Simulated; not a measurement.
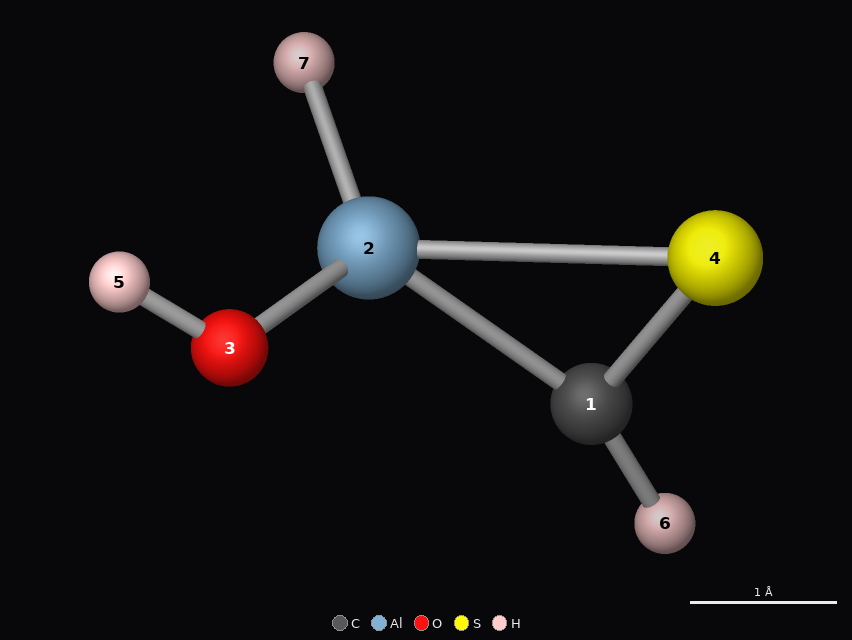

Orthographic view with a scale bar. The geometry was computed by an optimisation with PBE0-D4/def2-TZVP. No frequency run is at hand to confirm it as a minimum.

Give an XYZ file in the frame of the picture: x to the right, y up, z towards the viewer, origin at the mean of the atomic positions.

```xyz
7
CH3AlOS
C    1.12  -0.69  -0.67
Al  -0.40   0.38  -0.12
O   -1.36  -0.30   1.11
S    1.97   0.31   0.31
H   -2.11   0.15   1.49
H    1.63  -1.51  -1.18
H   -0.85   1.65  -0.94
```

Run time: the PBE0-D4/def2-TZVP run behind this (7 atoms in its input) took 35 s on 2 threads of Arm Neoverse V2. The host was shared, so the time is rough. The program was a development build.
